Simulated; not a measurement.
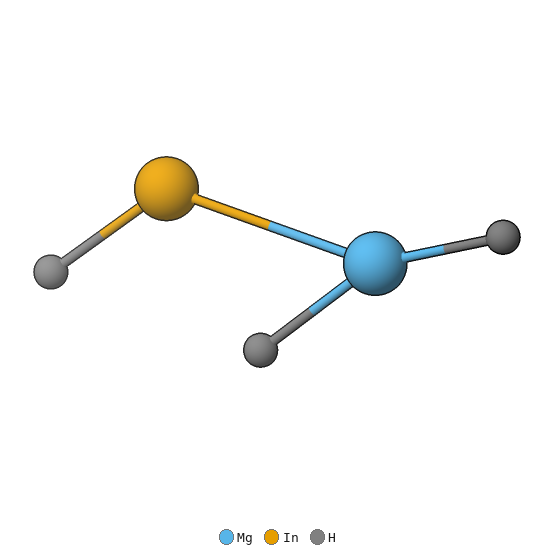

The geometry was computed by an optimisation with PBE-D4/def2-SVP. No frequency run is at hand to confirm it as a minimum. Properties computed with RKS PBE-D4/def2-SVP, core potentials on In.

Give the dipole moment at this level.

Answer. 0.49 D.

Run time: the run behind this (5 atoms in its input) took 10 s on 2 threads of Intel Xeon 6975P-C. The host was shared, and the program was a development build.
